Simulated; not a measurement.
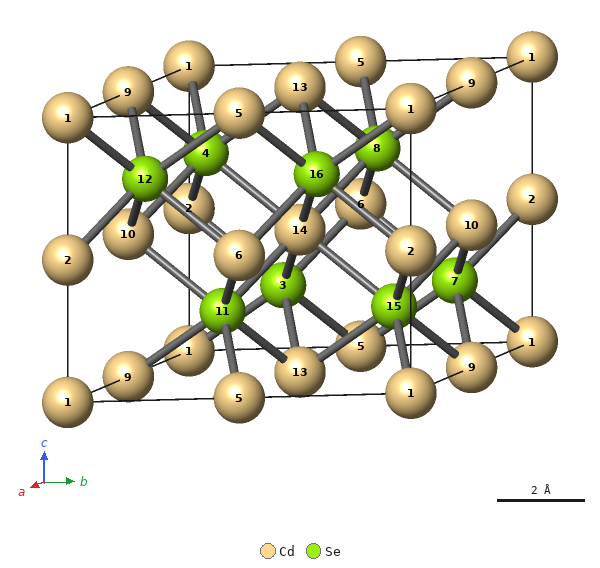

The structure as given in the input (ball-and-stick view of the cell of the calculation, seen slightly off an axis; atoms are numbered from 1 in the order of the input). Near neighbours in the crystal (not all of them lie inside the picture): Cd has 6 Se at 2.86 Å; Se has 6 Cd at 2.86 Å.

**CdSe: molecular dynamics (part 1 of 2)**

System: CdSe (16 atoms in the cell).
Method: DFT, r2SCAN, plane waves, PAW.

The structure was built on a prototype by a generator. The run did not end well. The geometry comes from this level: r2SCAN. It belongs to a series of runs on one base structure; here: npt_langevin at 2200 K. Figures and captions count atoms from 1; the log counts them from 0 in places.

Input
```yaml
crystal:
  lattice:
    - [8.0387008871, 0.0, 0.0]
    - [-4.0193504435, 6.9617191816, 0.0]
    - [0.0, 0.0, 6.6587297887]
  atoms:
    - { symbol: Cd, position: [0.0, 0.0, 0.0] }
    - { symbol: Cd, position: [0.0, 0.0, 0.5] }
    - { symbol: Se, position: [0.1666666667, 0.3333333333, 0.25] }
    - { symbol: Se, position: [0.3333333333, 0.1666666667, 0.75] }
    - { symbol: Cd, position: [0.0, 0.5, 0.0] }
    - { symbol: Cd, position: [0.0, 0.5, 0.5] }
    - { symbol: Se, position: [0.1666666667, 0.8333333333, 0.25] }
    - { symbol: Se, position: [0.3333333333, 0.6666666667, 0.75] }
    - { symbol: Cd, position: [0.5, 0.0, 0.0] }
    - { symbol: Cd, position: [0.5, 0.0, 0.5] }
    - { symbol: Se, position: [0.6666666667, 0.3333333333, 0.25] }
    - { symbol: Se, position: [0.8333333333, 0.1666666667, 0.75] }
    - { symbol: Cd, position: [0.5, 0.5, 0.0] }
    - { symbol: Cd, position: [0.5, 0.5, 0.5] }
    - { symbol: Se, position: [0.6666666667, 0.8333333333, 0.25] }
    - { symbol: Se, position: [0.8333333333, 0.6666666667, 0.75] }
kpoints:
  mp_grid: { grid: [3, 3, 2] }
hamiltonian:
  xc: r2scan
scf:
  occupations: { method: fermi_dirac, width: 0.19 }
md:
  ensemble: npt_langevin
  temperature: 2200
  timestep: 2.0
  n_steps: 40
  initial_velocities: maxwell_boltzmann
  seed: 9881
```

Machine: 4 threads of Intel Xeon @ 2.50GHz (Skylake/Cascade Lake), 189 GiB of memory available, shared host.

Launch command:
```bash
dft run input.yaml --threads 4 --pin off --max-ram 3686MiB --backend cpu --events-out ev --progress --plain --runs-dir out
```

Log
```
Warning: md: disabling space-group detection — thermal motion breaks the input geometry's symmetry, so no spatial operation reduces the k-mesh or symmetrises the density; time reversal is kept, so that k and −k are solved as one point where they differ and the mesh holds both, and exact exchange and, on two spinor components, a DFT+U term hold to it where the run has them: on two components no moment then forms, and a state that bears one, which a typed moment (crystal.atoms[].spin; refused beside efield: under a hybrid functional) reaches, can lie lower, under hf by electronvolts; crystal.symmetry.detect: false (a key that needs symmetry detection or time reversal refuses this as the deck is read) with time_reversal: false beside it drops time reversal too
band count auto-derived: 179 (N_el = 288.0; filled up to band 144; 173 by the electrons, moments and atoms)
Engine: dft, x86_64-unknown-linux-gnu
Pseudopotentials: kind: paw
Pseudopotential: Cd, paw, valence charge 20, recommended cutoff 500 eV (meta_gga), Cd.paw
Pseudopotential: Se, paw, valence charge 16, recommended cutoff 500 eV (meta_gga), Se.paw
Functional definition: r2SCAN
  parameter k0 = 0.174
  parameter k1 = 0.065
  parameter a1 = 4.9479
  exchange = r2scan_x(k0 = k0, k1 = k1, a1 = a1)
  correlation = r2scan_c
Crystal: 16 atoms, lattice volume = 372.644 Å³
Basis set: ecut = 500 eV (smoothed over ±3.0 %; plane waves to 520.2 eV, density to 2080.8 eV), 10075 PW (Γ), exchange–correlation on 240×240×200 points (64 copies of the dense FFT grid, shifted against one another)
Bands: 179, of which v1, the nominal top of the filled ones, is band 144 counted from 1 (143 counted from 0)
Symmetry: 1 space group operations
k-points: 10 of 18 (time reversal used)
Non-local potential: Cd, projectors of the file, l = 0: 3, l = 1: 2, l = 2: 2, l = 3: 1
Non-local potential: Se, projectors of the file, l = 0: 2, l = 1: 2, l = 2: 3, l = 3: 1
PAW form: soft (Blöchl's): semilocal exchange-correlation on the pseudo side does not see the compensation charge
PAW frozen core: Cd, regenerated for the run's functional (the file was generated under x = pbe(κ = 0.804, μ = 0.2195149727645171), c = pbe(β = 0.06672455060314922))
PAW frozen core: Se, regenerated for the run's functional (the file was generated under x = pbe(κ = 0.804, μ = 0.2195149727645171), c = pbe(β = 0.06672455060314922))
PAW one-centre angular grid: Cd, 590 points (default); XC on 160 Gauss nodes
PAW one-centre angular grid: Se, 590 points (default); XC on 160 Gauss nodes
Initial density: superposition of atomic densities (neutral atoms: chi_scale 0, normalization atom), corrected by the library's trained network
Initial wavefunctions: pseudopotential atomic-orbital guess
Functional: x = r2scan, c = r2scan; τ floored in thin density (d = 2e-4 eV/Å³)
SCF iter   1: F=—  HF=-109980.480510 eV  |F-HF|=—  |Δ(HF+E_count)|=         —  Δρ=7.49e-3  dr2=2.06e-1  dr2_τ=1.30e-1  ethr=1.77e-3  ⟨swp⟩=5.2  Hψ=6046  notcnv=0  defer=16
preconditioner: auto → Kerker (q_TF=auto, 2.614 Å⁻¹)  [metal: Δε(μ)=0.572 eV  Ē_g=13.387 eV  σ=0.190 eV  W_gap=0.47  n_scr=130 (ndim 8)  ℏωp=23.1 eV  f_vac=0.052  D(μ)=0.89/eV (n_scr^D=0)]
SCF iter   2: F=—  HF=-109980.526928 eV  |F-HF|=—  |Δ(HF+E_count)|=   4.64e-2  Δρ=4.62e-3  dr2=7.91e-2  dr2_τ=5.61e-3  ethr=7.16e-5  ⟨swp⟩=2.0  Hψ=2775  notcnv=0  defer=32
SCF iter   3: F=—  HF=-109980.529866 eV  |F-HF|=—  |Δ(HF+E_count)|=   2.94e-3  Δρ=1.57e-3  dr2=1.45e-2  dr2_τ=4.43e-4  ethr=2.74e-5  ⟨swp⟩=2.0  Hψ=2724  notcnv=0  defer=32
SCF iter   4: F=—  HF=-109980.528409 eV  |F-HF|=—  |Δ(HF+E_count)|=   1.46e-3  Δρ=5.46e-4  dr2=8.79e-4  dr2_τ=5.04e-5  ethr=5.04e-6  ⟨swp⟩=2.0  Hψ=2747  notcnv=0  defer=32
SCF iter   5: F=—  HF=-109980.528642 eV  |F-HF|=—  |Δ(HF+E_count)|=   2.33e-4  Δρ=1.06e-4  dr2=6.28e-5  dr2_τ=1.13e-6  ethr=3.05e-7  ⟨swp⟩=2.0  Hψ=2318  notcnv=0  defer=32
SCF iter   6: F=—  HF=-109980.528663 eV  |F-HF|=—  |Δ(HF+E_count)|=   2.03e-5  Δρ=3.68e-5  dr2=9.05e-6  dr2_τ=1.54e-7  ethr=2.18e-8  ⟨swp⟩=2.0  Hψ=2747  notcnv=0  defer=32
SCF iter   7: F=—  HF=-109980.528628 eV  |F-HF|=—  |Δ(HF+E_count)|=   3.47e-5  Δρ=1.61e-5  dr2=1.62e-6  dr2_τ=5.56e-8  ethr=3.14e-9  ⟨swp⟩=2.0  Hψ=2747  notcnv=0  defer=32
SCF iter   8: F=—  HF=-109980.528627 eV  |F-HF|=—  |Δ(HF+E_count)|=   4.93e-7  Δρ=7.78e-6  dr2=2.19e-7  dr2_τ=1.04e-8  ethr=5.61e-10  ⟨swp⟩=2.0  Hψ=2747  notcnv=0  defer=32
SCF iter   9: F=-109980.528628 eV  HF=-109980.528628 eV  |F-HF|=6.96e-9  |Δ(HF+E_count)|=   1.39e-7  Δρ=2.01e-6  dr2=1.33e-8  dr2_τ=4.73e-10  ethr=5.56e-12  ⟨swp⟩=3.0  Hψ=6172  notcnv=0
SCF 1 converged in 9 iterations: F = -109980.528628 eV  dr2 = 1.33e-8
  greatest PAW one-centre occupation: 1.002 electrons in one spin orbital (limit 2), on the Cd atom at site 5 (counted from 0), in its partial waves of l = 1
md step     0: t =     0.00 fs  T =  2062.5 K  F+E_penalty+E_count = -109980.52862751 eV  E_kin = 4.265580 eV  conserved = -109977.38548708 eV  P_inst = 1.3091 GPa  V = 372.6437 Å³  selection 1  (9 SCF iters)
Crystal: 16 atoms, lattice volume = 372.623 Å³
Initial density: handed on by an earlier stage of this run
Initial wavefunctions: those handed on with the density
iter 1 solved again at ethr=4.02e-6 eV; its pass at ethr=3.10e-3 eV (dr2=1.16e-2 eV) is discarded
SCF iter   1: F=—  HF=-109980.451079 eV  |F-HF|=—  |Δ(HF+E_count)|=         —  Δρ=2.05e-3  dr2=1.35e-2  dr2_τ=1.55e-1  ethr=4.02e-6  ⟨swp⟩=2.1  Hψ=8367  notcnv=0
preconditioner: auto → Kerker (q_TF=auto, 2.614 Å⁻¹)  [metal: Δε(μ)=0.550 eV  Ē_g=13.375 eV  σ=0.190 eV  W_gap=0.46  n_scr=130 (ndim 8)  ℏωp=23.1 eV  f_vac=0.054  D(μ)=0.97/eV (n_scr^D=0)]
SCF iter   2: F=—  HF=-109980.521351 eV  |F-HF|=—  |Δ(HF+E_count)|=   7.03e-2  Δρ=1.03e-3  dr2=2.62e-3  dr2_τ=1.33e-4  ethr=4.02e-6  ⟨swp⟩=2.0  Hψ=3247  notcnv=0
SCF iter   3: F=—  HF=-109980.521145 eV  |F-HF|=—  |Δ(HF+E_count)|=   2.06e-4  Δρ=2.84e-4  dr2=2.29e-4  dr2_τ=2.12e-5  ethr=9.09e-7  ⟨swp⟩=2.0  Hψ=3192  notcnv=0
SCF iter   4: F=—  HF=-109980.521230 eV  |F-HF|=—  |Δ(HF+E_count)|=   8.51e-5  Δρ=1.17e-4  dr2=6.36e-5  dr2_τ=1.13e-6  ethr=7.94e-8  ⟨swp⟩=2.0  Hψ=2911  notcnv=0
SCF iter   5: F=—  HF=-109980.521254 eV  |F-HF|=—  |Δ(HF+E_count)|=   2.43e-5  Δρ=3.57e-5  dr2=1.47e-5  dr2_τ=2.24e-7  ethr=2.21e-8  ⟨swp⟩=2.0  Hψ=2912  notcnv=0
SCF iter   6: F=—  HF=-109980.521237 eV  |F-HF|=—  |Δ(HF+E_count)|=   1.67e-5  Δρ=1.90e-5  dr2=4.28e-6  dr2_τ=5.27e-8  ethr=5.09e-9  ⟨swp⟩=2.0  Hψ=2911  notcnv=0
SCF iter   7: F=—  HF=-109980.521237 eV  |F-HF|=—  |Δ(HF+E_count)|=   2.99e-7  Δρ=8.21e-6  dr2=8.17e-7  dr2_τ=4.59e-9  ethr=1.49e-9  ⟨swp⟩=2.0  Hψ=2912  notcnv=0
SCF iter   8: F=—  HF=-109980.521237 eV  |F-HF|=—  |Δ(HF+E_count)|=   9.64e-8  Δρ=4.05e-6  dr2=1.50e-7  dr2_τ=2.64e-9  ethr=2.84e-10  ⟨swp⟩=2.0  Hψ=1997  notcnv=0
SCF iter   9: F=—  HF=-109980.521237 eV  |F-HF|=—  |Δ(HF+E_count)|=   3.10e-9  Δρ=2.01e-6  dr2=3.63e-8  dr2_τ=5.92e-10  ethr=5.21e-11  ⟨swp⟩=2.0  Hψ=3077  notcnv=0
SCF iter  10: F=-109980.521237 eV  HF=-109980.521237 eV  |F-HF|=3.70e-9  |Δ(HF+E_count)|=   3.30e-9  Δρ=6.93e-7  dr2=5.95e-9  dr2_τ=2.12e-10  ethr=5.56e-12  ⟨swp⟩=3.9  Hψ=5391  notcnv=0
SCF 2 converged in 10 iterations: F = -109980.521237 eV  dr2 = 5.95e-9
  greatest PAW one-centre occupation: 1.002 electrons in one spin orbital (limit 2), on the Cd atom at site 12 (counted from 0), in its partial waves of l = 1
md step     1: t =     2.00 fs  T =  2048.8 K  F+E_penalty+E_count = -109980.52123696 eV  E_kin = 4.237227 eV  conserved = -109977.38546162 eV  P_inst = 1.3177 GPa  V = 372.6233 Å³  selection 1  (10 SCF iters)
[... from here on the SCF iterations and repeated set-up lines of each step are left out, up to the last step ...]
SCF 3 converged in 10 iterations: F = -109980.499855 eV  dr2 = 6.50e-9
md step     2: t =     4.00 fs  T =  1864.3 K  F+E_penalty+E_count = -109980.49985514 eV  E_kin = 3.855596 eV  conserved = -109977.38530330 eV  P_inst = 1.2485 GPa  V = 372.6089 Å³  selection 1  (10 SCF iters)
SCF 4 converged in 10 iterations: F = -109980.465529 eV  dr2 = 6.78e-9
md step     3: t =     6.00 fs  T =  1951.5 K  F+E_penalty+E_count = -109980.46552890 eV  E_kin = 4.036113 eV  conserved = -109977.38535451 eV  P_inst = 1.3560 GPa  V = 372.6277 Å³  selection 1  (10 SCF iters)
Crystal: 16 atoms, lattice volume = 372.507 Å³
iter 1 solved again at ethr=4.44e-6 eV; its pass at ethr=3.10e-3 eV (dr2=1.28e-2 eV) is discarded
SCF iter   1: F=—  HF=-109980.343323 eV  |F-HF|=—  |Δ(HF+E_count)|=         —  Δρ=2.02e-3  dr2=1.34e-2  dr2_τ=1.64e-1  ethr=4.44e-6  ⟨swp⟩=2.0  Hψ=5894  notcnv=0
preconditioner: auto → Kerker (q_TF=auto, 2.614 Å⁻¹)  [metal: Δε(μ)=0.540 eV  Ē_g=13.381 eV  σ=0.190 eV  W_gap=0.45  n_scr=130 (ndim 8)  ℏωp=23.1 eV  f_vac=0.055  D(μ)=0.95/eV (n_scr^D=0)]
SCF iter   2: F=—  HF=-109980.417309 eV  |F-HF|=—  |Δ(HF+E_count)|=   7.40e-2  Δρ=1.01e-3  dr2=2.50e-3  dr2_τ=1.37e-4  ethr=4.44e-6  ⟨swp⟩=2.1  Hψ=3486  notcnv=0  defer=4
SCF iter   3: F=—  HF=-109980.417102 eV  |F-HF|=—  |Δ(HF+E_count)|=   2.07e-4  Δρ=2.84e-4  dr2=2.26e-4  dr2_τ=2.23e-5  ethr=8.68e-7  ⟨swp⟩=2.0  Hψ=3189  notcnv=0  defer=4
SCF iter   4: F=—  HF=-109980.417164 eV  |F-HF|=—  |Δ(HF+E_count)|=   6.15e-5  Δρ=1.16e-4  dr2=6.34e-5  dr2_τ=1.18e-6  ethr=7.83e-8  ⟨swp⟩=2.0  Hψ=2898  notcnv=0  defer=4
SCF iter   5: F=—  HF=-109980.417196 eV  |F-HF|=—  |Δ(HF+E_count)|=   3.19e-5  Δρ=3.63e-5  dr2=1.62e-5  dr2_τ=2.34e-7  ethr=2.20e-8  ⟨swp⟩=2.0  Hψ=2899  notcnv=0  defer=4
SCF iter   6: F=—  HF=-109980.417172 eV  |F-HF|=—  |Δ(HF+E_count)|=   2.35e-5  Δρ=2.06e-5  dr2=5.13e-6  dr2_τ=5.34e-8  ethr=5.64e-9  ⟨swp⟩=2.0  Hψ=2898  notcnv=0  defer=4
SCF iter   7: F=—  HF=-109980.417172 eV  |F-HF|=—  |Δ(HF+E_count)|=   4.03e-7  Δρ=8.54e-6  dr2=9.58e-7  dr2_τ=5.02e-9  ethr=1.78e-9  ⟨swp⟩=2.0  Hψ=2899  notcnv=0  defer=4
SCF iter   8: F=—  HF=-109980.417171 eV  |F-HF|=—  |Δ(HF+E_count)|=   1.29e-7  Δρ=4.42e-6  dr2=1.79e-7  dr2_τ=3.04e-9  ethr=3.33e-10  ⟨swp⟩=2.0  Hψ=1971  notcnv=0  defer=4
SCF iter   9: F=—  HF=-109980.417171 eV  |F-HF|=—  |Δ(HF+E_count)|=   6.49e-9  Δρ=2.17e-6  dr2=4.22e-8  dr2_τ=6.77e-10  ethr=6.23e-11  ⟨swp⟩=2.0  Hψ=3019  notcnv=0  defer=4
SCF iter  10: F=-109980.417171 eV  HF=-109980.417171 eV  |F-HF|=6.08e-9  |Δ(HF+E_count)|=   4.19e-9  Δρ=7.59e-7  dr2=7.34e-9  dr2_τ=2.62e-10  ethr=5.56e-12  ⟨swp⟩=4.0  Hψ=6107  notcnv=0
SCF 5 converged in 10 iterations: F = -109980.417171 eV  dr2 = 7.34e-9
md step     4: t =     8.00 fs  T =  1983.2 K  F+E_penalty+E_count = -109980.41717148 eV  E_kin = 4.101537 eV  conserved = -109977.38548080 eV  P_inst = 1.4787 GPa  V = 372.5074 Å³  selection 1  (10 SCF iters)
Crystal: 16 atoms, lattice volume = 372.267 Å³
Basis set: ecut = 500 eV (smoothed over ±3.0 %; plane waves to 520.2 eV, density to 2080.8 eV), 10051 PW (Γ), exchange–correlation on 240×240×200 points (64 copies of the dense FFT grid, shifted against one another)
iter 1 solved again at ethr=6.35e-8 eV; its pass at ethr=3.10e-3 eV (dr2=1.83e-4 eV) is discarded
SCF iter   1: F=—  HF=-109980.352065 eV  |F-HF|=—  |Δ(HF+E_count)|=         —  Δρ=3.16e-4  dr2=3.14e-4  dr2_τ=4.07e-3  ethr=6.35e-8  ⟨swp⟩=3.0  Hψ=7082  notcnv=0  defer=33
preconditioner: auto → Kerker (q_TF=auto, 2.614 Å⁻¹)  [metal: Δε(μ)=0.537 eV  Ē_g=13.386 eV  σ=0.190 eV  W_gap=0.45  n_scr=130 (ndim 8)  ℏωp=23.1 eV  f_vac=0.055  D(μ)=0.95/eV (n_scr^D=0)]
SCF iter   2: F=—  HF=-109980.353984 eV  |F-HF|=—  |Δ(HF+E_count)|=   1.92e-3  Δρ=1.54e-4  dr2=5.31e-5  dr2_τ=4.01e-6  ethr=6.35e-8  ⟨swp⟩=2.0  Hψ=3079  notcnv=0  defer=33
SCF iter   3: F=—  HF=-109980.353963 eV  |F-HF|=—  |Δ(HF+E_count)|=   2.16e-5  Δρ=4.58e-5  dr2=5.62e-6  dr2_τ=5.54e-7  ethr=1.84e-8  ⟨swp⟩=2.0  Hψ=3053  notcnv=0  defer=33
SCF iter   4: F=—  HF=-109980.353947 eV  |F-HF|=—  |Δ(HF+E_count)|=   1.57e-5  Δρ=1.74e-5  dr2=1.47e-6  dr2_τ=2.73e-8  ethr=1.95e-9  ⟨swp⟩=2.0  Hψ=2743  notcnv=0  defer=33
SCF iter   5: F=—  HF=-109980.353947 eV  |F-HF|=—  |Δ(HF+E_count)|=   3.24e-7  Δρ=5.26e-6  dr2=3.37e-7  dr2_τ=4.97e-9  ethr=5.11e-10  ⟨swp⟩=2.0  Hψ=2742  notcnv=0  defer=33
SCF iter   6: F=—  HF=-109980.353947 eV  |F-HF|=—  |Δ(HF+E_count)|=   3.02e-8  Δρ=2.77e-6  dr2=1.03e-7  dr2_τ=1.25e-9  ethr=1.17e-10  ⟨swp⟩=2.0  Hψ=2742  notcnv=0  defer=33
```

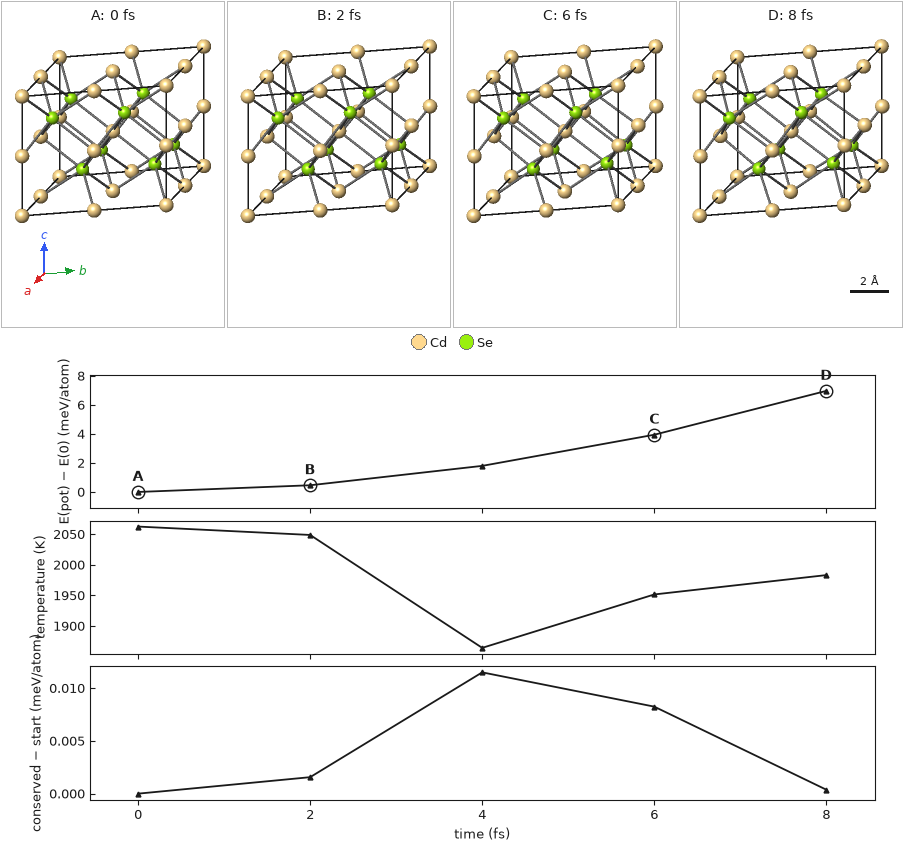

Frames of the molecular dynamics (ball-and-stick, simulation cell, seen slightly off an axis) above the curves, on which the letters mark them. The trajectory kept here has 5 frames over 8 fs. The temperature starts at 2062 K, ranges from 1864 to 2062 K and averages 1933 K over the second half. The potential energy ends 7.0 meV/atom above its first value. The conserved quantity stays within 0.012 meV/atom. With the common drift removed, the root-mean-square displacement is 0.06 Å, and Se11 has moved furthest (0.10 Å).

```
Step cancelled. What follows is not a result of the run: it is the report of the last solve that finished, which converged after 10 SCF iterations.
Free energy (F): -109980.417171 eV
Harris-Foulkes:  -109980.417171 eV  (|F-HF|=6.08e-9)
Internal energy: -109980.276606 eV  (E = F + TS)
E sigma→0 (E₀):  -109980.346889 eV
Entropy (-TS):   -0.140566 eV (-8.785 meV/atom)
Fermi energy:    10.624221 eV
--- Per-component energies (eV) ---
  E_band       = -6662.368764
  E_kinetic    = 4997.424704
  E_local      = -44252.016114  (includes V_loc(G=0)·N_el)
  E_nonlocal   = -4480.067888
  E_hartree    = 21275.987659
  E_xc         = -2134.190817
  E_vxc        = -2810.460091  (∫ρ·V_xc dr)
  E_paw        = -48256.350601  (= ΣΔE_a)
  E_vpaw       = -2846.530749  (= ΣTr[D̂ρ^β])
  E_aug_tail   = -0.001596  (compensation charges beyond the density's cutoff)
  E_vtau       = 177.308959  (kinetic-family band-sum trace: ∫τ·v_τ [+ j·A + Jᵃ·Aᵃ] dr)
  E_ewald      = -37112.425624
  E_core_change = -18.636328  (= ΣΔE_core)
  E_smearing   = -0.140566  (= −TS)
  E_closure    = 0.000000  (closes the sum)
  Σ components = -109980.417171   (vs F -109980.417171, Δ=0.00e0)
--- Forces (eV/Å), atoms counted from 1 ---
  atom   1  Cd    -0.12413610    -0.01770817     0.00347638
  atom   2  Cd    -0.03045571    -0.14649161     0.01240248
  atom   3  Se    -0.09056765     0.33479939    -0.32862487
  atom   4  Se     0.15026310    -0.07896947     0.15680151
  atom   5  Cd     0.09098164    -0.13010266     0.07711352
  atom   6  Cd     0.01357971    -0.09548013    -0.13485169
  atom   7  Se     0.05259291    -0.23894068     0.10235442
  atom   8  Se    -0.15695035     0.09171648     0.23269324
  atom   9  Cd     0.16162336    -0.05369101     0.03135325
  atom  10  Cd     0.14779588    -0.23551351    -0.02605620
  atom  11  Se    -0.08884094     0.47359142    -0.19645712
  atom  12  Se    -0.15116631     0.20294459     0.23796625
  atom  13  Cd    -0.02339164     0.06828951     0.31024308
  atom  14  Cd     0.14807157     0.08766445    -0.23844903
  atom  15  Se    -0.10118118    -0.31451127    -0.22353818
  atom  16  Se     0.00181939     0.05236133    -0.01641981
  max |Σ_I F_I| component: 4.13e-5 eV/Å
--- Stress (GPa, compression-positive) ---
        0.230033      -0.002214      -0.006447
       -0.002214       0.233188      -0.036985
       -0.006447      -0.036985       0.444598
  P = ⅓ Tr σ = 0.3026 GPa (3.026 kbar)
--- Band table (eV; the first three rows and the last of 10) ---
```

Run time: the r2SCAN dynamics run behind this (16 atoms in its input) was stopped at its time limit after 7.6 min of wall time on 4 threads of Intel Xeon at 2.5 GHz (Skylake/Cascade Lake). The machine was shared, so the time is rough. The program was a development build.
